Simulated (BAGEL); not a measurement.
**CH5Si (SMILES [CH2][SiH3]): UHF/def2-TZVP (density fitting with qzvpp-jkfit)**

What is the energy change on altering one bond length of CH5Si at UHF/def2-TZVP (density fitting with qzvpp-jkfit)? 

Program for the calculation: BAGEL 1.2.2.

1 further run of the same task is left out (set aside as unsound or not needed). Runs told in other sessions of the task aren't counted.

## (1) Starting point

The species is CH5Si (7 atoms), meant as a doublet with charge 0. As SMILES, `[CH2][SiH3]`. The shape is that of a PBE0-D4/def2-TZVP optimisation.

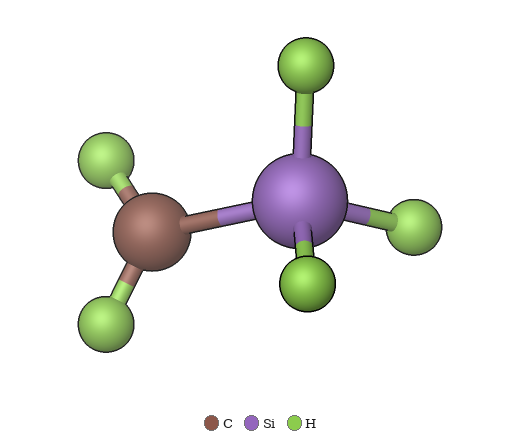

The structure, seen from a chosen angle (carbon brown, silicon purple, hydrogen green).

## (2) The energy at UHF/def2-TZVP (density fitting with qzvpp-jkfit)

The input, input.json:

```json
{ "bagel": [

{
  "title": "molecule",
  "basis": "def2-tzvp.json",
  "df_basis": "qzvpp-jkfit",
  "angstrom": true,
  "geometry": [
    { "atom": "C", "xyz": [   -0.172600,   -1.103000,    0.047400 ] },
    { "atom": "Si", "xyz": [    0.132300,    0.709800,   -0.029000 ] },
    { "atom": "H", "xyz": [   -1.139000,   -1.522200,    0.308500 ] },
    { "atom": "H", "xyz": [    0.588300,   -1.834800,   -0.203800 ] },
    { "atom": "H", "xyz": [   -0.191200,    1.256600,   -1.379100 ] },
    { "atom": "H", "xyz": [   -0.719700,    1.420100,    0.961800 ] },
    { "atom": "H", "xyz": [    1.563100,    1.005600,    0.248500 ] }
  ]
},
{
  "title": "uhf",
  "nopen": 1
},
{
  "title": "print",
  "file": "orbitals.molden",
  "orbitals": true
}

]}
```

The basis set def2-TZVP is read from a file made from the Basis Set Exchange's data (not shown).

The run is started by

```
$ BAGEL_NUM_THREADS=1 BAGEL input.json > input.out
```

Log:

```text
* using 1 threads per process

  ===============================================================
  ===============================================================

  *** Geometry ***

  { "atom" : "C", "xyz" : [     -0.326167,     -2.084368,      0.089573 ] },
  { "atom" : "Si", "xyz" : [      0.250011,      1.341328,     -0.054802 ] },
  { "atom" : "H", "xyz" : [     -2.152398,     -2.876541,      0.582981 ] },
  { "atom" : "H", "xyz" : [      1.111726,     -3.467269,     -0.385126 ] },
  { "atom" : "H", "xyz" : [     -0.361316,      2.374630,     -2.606121 ] },
  { "atom" : "H", "xyz" : [     -1.360036,      2.683600,      1.817539 ] },
  { "atom" : "H", "xyz" : [      2.953831,      1.900309,      0.469597 ] },

  Number of auxiliary basis functions:      293

  Since a DF basis is specified, we compute 2- and 3-index integrals:
    o Being stored without compression. Storage requirement is 0.023 GB

  Number of basis functions:       98
  Number of electrons      :       25

    * METHOD: MOLECULE                             0.11

  *** Open-shell HF ***

  === Nuclear Repulsion ===
    56.0219312436

      * DIIS with orbital gradients will be used.

  === UHF iteration (def2-tzvp.json) ===
      0       -329.58048960          0.03056313           0.06
      1       -329.67148023          0.01210273           0.06
      2       -329.68740920          0.00503085           0.06
      3       -329.69004715          0.00125014           0.06
      4       -329.69059925          0.00020087           0.06
      5       -329.69065344          0.00005817           0.06
      6       -329.69066756          0.00002309           0.06
      7       -329.69067140          0.00000922           0.06
      8       -329.69067231          0.00000239           0.06
      9       -329.69067235          0.00000126           0.06
     10       -329.69067237          0.00000060           0.06
     11       -329.69067237          0.00000027           0.06
     12       -329.69067237          0.00000010           0.06
     13       -329.69067237          0.00000003           0.06
     14       -329.69067237          0.00000001           0.06
     15       -329.69067237          0.00000000           0.06
    * SCF iteration converged.

    * S^2 (UHF) is 0.7613

    * Permanent dipole moment:
           (    0.050035,     0.294547,    -0.009158) a.u.

    * METHOD: UHF                                  1.13

    * METHOD: PRINT                                0.02

  ===============================================================
```

Run time: 1.4 s. Hardware: 1 thread of Arm Neoverse V1, shared host.

## (3) The distorted shape

The input, hf.json:

```json
{ "bagel": [

{
  "title": "molecule",
  "basis": "def2-tzvp.json",
  "df_basis": "qzvpp-jkfit",
  "angstrom": "true",
  "geometry": [
    { "atom": "C", "xyz": [   -0.387266,   -1.147379,    0.005766 ] },
    { "atom": "Si", "xyz": [   -0.082366,    0.665421,   -0.070634 ] },
    { "atom": "H", "xyz": [   -1.353666,   -1.566579,    0.266866 ] },
    { "atom": "H", "xyz": [    0.373634,   -1.879179,   -0.245434 ] },
    { "atom": "H", "xyz": [   -0.405866,    1.212221,   -1.420734 ] },
    { "atom": "H", "xyz": [   -0.934366,    1.375721,    0.920166 ] },
    { "atom": "H", "xyz": [    1.563100,    1.005600,    0.248500 ] }
  ]
},
{
  "title": "uhf",
  "nopen": 1
},
{
  "title": "print",
  "file": "orbitals.molden",
  "orbitals": "true"
}

]}
```

The basis set def2-TZVP is read from a file made from the Basis Set Exchange's data (not shown).

The run is started by

```
$ BAGEL_NUM_THREADS=1 BAGEL hf.json > hf.out
```

Log:

```text
* using 1 threads per process

  ===============================================================
  ===============================================================

  *** Geometry ***

  { "atom" : "C", "xyz" : [     -0.731827,     -2.168232,      0.010896 ] },
  { "atom" : "Si", "xyz" : [     -0.155649,      1.257463,     -0.133479 ] },
  { "atom" : "H", "xyz" : [     -2.558058,     -2.960405,      0.504304 ] },
  { "atom" : "H", "xyz" : [      0.706066,     -3.551134,     -0.463803 ] },
  { "atom" : "H", "xyz" : [     -0.766976,      2.290766,     -2.684798 ] },
  { "atom" : "H", "xyz" : [     -1.765696,      2.599736,      1.738862 ] },
  { "atom" : "H", "xyz" : [      2.953831,      1.900309,      0.469597 ] },

  Number of auxiliary basis functions:      293

  Since a DF basis is specified, we compute 2- and 3-index integrals:
    o Being stored without compression. Storage requirement is 0.023 GB

  Number of basis functions:       98
  Number of electrons      :       25

    * METHOD: MOLECULE                             0.11

  *** Open-shell HF ***

  === Nuclear Repulsion ===
    55.2570633545

      * DIIS with orbital gradients will be used.

  === UHF iteration (def2-tzvp.json) ===
      0       -329.56130748          0.03086425           0.06
      1       -329.65574681          0.01260201           0.07
      2       -329.67308297          0.00527397           0.06
      3       -329.67600449          0.00127548           0.07
      4       -329.67660825          0.00021203           0.07
      5       -329.67666738          0.00006250           0.06
      6       -329.67668339          0.00002318           0.07
      7       -329.67668763          0.00000840           0.07
      8       -329.67668854          0.00000198           0.07
      9       -329.67668861          0.00000100           0.07
     10       -329.67668864          0.00000044           0.07
     11       -329.67668865          0.00000026           0.06
     12       -329.67668865          0.00000013           0.07
     13       -329.67668865          0.00000006           0.07
     14       -329.67668865          0.00000003           0.06
     15       -329.67668865          0.00000001           0.07
     16       -329.67668865          0.00000000           0.07
    * SCF iteration converged.

    * S^2 (UHF) is 0.7614

    * Permanent dipole moment:
           (    0.209636,     0.338692,     0.022535) a.u.

    * METHOD: UHF                                  1.24

    * METHOD: PRINT                                0.02

  ===============================================================
```

Wall time 1.5 s (1 thread of Arm Neoverse V1, shared host).

## (4) Summary of results

At UHF/def2-TZVP (density fitting with qzvpp-jkfit):

| quantity | value |
| --- | --- |
| first shape: total energy | -329.69067 Eh |
| first shape: dipole moment | 0.76 D |
| first shape: ⟨S²⟩ | 0.761 |
| distorted shape: total energy | -329.67669 Eh |
| distorted shape: dipole moment | 1.01 D |
| distorted shape: ⟨S²⟩ | 0.761 |
| energy change with the Si2–H7 bond stretched from 1.487 to 1.710 Å | 0.381 eV |

What this shows: With the Si2–H7 bond stretched from 1.487 to 1.710 Å the energy rises by 0.38 eV (36.7 kJ/mol). The first shape isn't relaxed at this level, so the change isn't measured from a minimum.
